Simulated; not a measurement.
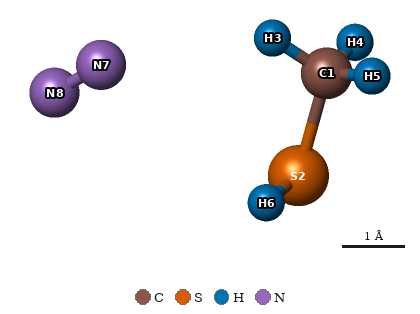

**Figure 1.** The input geometry of run 1 (ball-and-stick view, seen at a tilt; atoms are numbered from 1 in the order of the input). Bond lengths as drawn: C–H 1.09 Å, C–S 1.81 Å, H–S 1.34 Å and N–N 1.09 Å.

# What a change does: single-point calculation on CH4N2S

System: CH4N2S.
Method of run 1: RKS PBE-D4/def2-TZVPPD.

The geometry comes from this level: PBE0-D4/def2-TZVP. Text and figures count atoms from 1; the logs count them from 0 in places.

**The input, run 1**
```yaml
crystal:
  periodic: [false, false, false]
  atoms:
    - {symbol: C, position_ang: [-0.515851, 0.464270, -0.985738]}
    - {symbol: S, position_ang: [0.052842, -1.247051, -0.889159]}
    - {symbol: H, position_ang: [-0.245872, 1.023845, -0.091149]}
    - {symbol: H, position_ang: [-1.602805, 0.419341, -1.054952]}
    - {symbol: H, position_ang: [-0.132091, 0.961719, -1.875468]}
    - {symbol: H, position_ang: [1.366300, -0.982049, -0.818202]}
    - {symbol: N, position_ang: [0.538668, 0.083820, 2.491851]}
    - {symbol: N, position_ang: [0.538810, -0.723894, 3.222717]}
basis:
  gaussian: {orbitals: "def2-TZVPPD.json"}
hamiltonian: {xc: pbe, dispersion: d4}
```

Launched with:
```bash
dft run in.yaml --threads 4 --pin off --events-out ev --progress --plain --max-ram 9574MiB
```

Hardware: 4 threads of Intel Xeon @ 2.50GHz, 31 GiB of memory available, shared host.

**Output (run 1)**
```
Functional definition: PBE
  parameter kappa = 0.804
  parameter beta = 0.06672455060314922
  exchange = pbe_x(kappa = kappa, mu = beta*pi^2/3)
  correlation = pbe_c(beta = beta)
1086 factors; their error is unknown
mean field evaluation 1: about -14901.9351 eV, gradient 6.2e1 eV
mean field evaluation 2: about -14890.9809 eV, gradient 8.4e1 eV
mean field evaluation 4: about -14910.4444 eV, gradient 5.3e0 eV
mean field evaluation 8: about -14910.4989 eV, gradient 1.9e-1 eV
mean field evaluation 16: about -14910.4695 eV, gradient 2.2e-4 eV
mean field -14910.46948940 eV, -547.9496470564 hartree, gradient 3.4e-5 eV, S^2 0.000000; 0 other end points of the search recorded, 0 dependent functions left out
reference -14910.46954662 eV, -547.9496491589 hartree; 20, 20 occupied and 210, 210 virtual orbitals, 1086 factors
Total energy: -14910.57503802 eV, -547.9535258964 hartree
```

The input of run 2 differs as follows (lines with − go, lines with + come):
```diff
-    - {symbol: N, position_ang: [0.538668, 0.083820, 2.491851]}
-    - {symbol: N, position_ang: [0.538810, -0.723894, 3.222717]}
+    - {symbol: N, position_ang: [0.619686, 0.035692, 2.921542]}
+    - {symbol: N, position_ang: [0.619828, -0.772023, 3.652407]}
```

Predict how the results change.

With the same method and basis, run 2 lies 0.25 kcal/mol higher.

**Output (run 2)**
```
Functional definition: PBE
  parameter kappa = 0.804
  parameter beta = 0.06672455060314922
  exchange = pbe_x(kappa = kappa, mu = beta*pi^2/3)
  correlation = pbe_c(beta = beta)
1086 factors; their error is unknown
mean field evaluation 1: about -14901.9110 eV, gradient 6.2e1 eV
mean field evaluation 2: about -14890.8755 eV, gradient 8.4e1 eV
mean field evaluation 4: about -14910.4545 eV, gradient 4.7e0 eV
mean field evaluation 8: about -14910.4996 eV, gradient 1.9e-1 eV
mean field evaluation 16: about -14910.4701 eV, gradient 3.3e-4 eV
mean field -14910.47009449 eV, -547.9496692929 hartree, gradient 4.2e-5 eV, S^2 0.000000; 0 other end points of the search recorded, 0 dependent functions left out
reference -14910.47015286 eV, -547.9496714378 hartree; 20, 20 occupied and 210, 210 virtual orbitals, 1086 factors
Total energy: -14910.56440021 eV, -547.9531349643 hartree
```

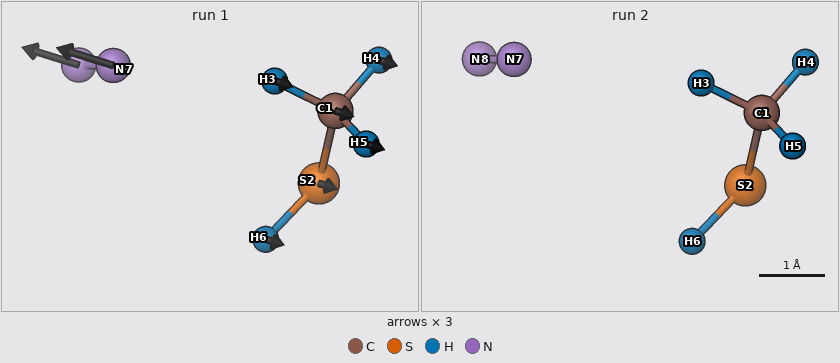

**Figure 2.** The two input geometries at one scale (ball-and-stick view, seen at a tilt). The black arrows on the first give the shifts of the atoms after the best rigid fit, magnified 3 times. The largest moves after the best rigid fit, 0.33 Å, are those of N7 and N8. Largest moves by element: N 0.33 Å, H 0.11 Å, C 0.11 Å, S 0.11 Å.

**The two runs side by side**

| quantity | run 1 | run 2 |
| --- | --- | --- |
| outcome | converged | converged |
| total energy (hartree) | −547.953526 | −547.953135 |
| basis functions | 230 | 230 |
| wall time (shared host) | 1.6 s | 1.5 s |
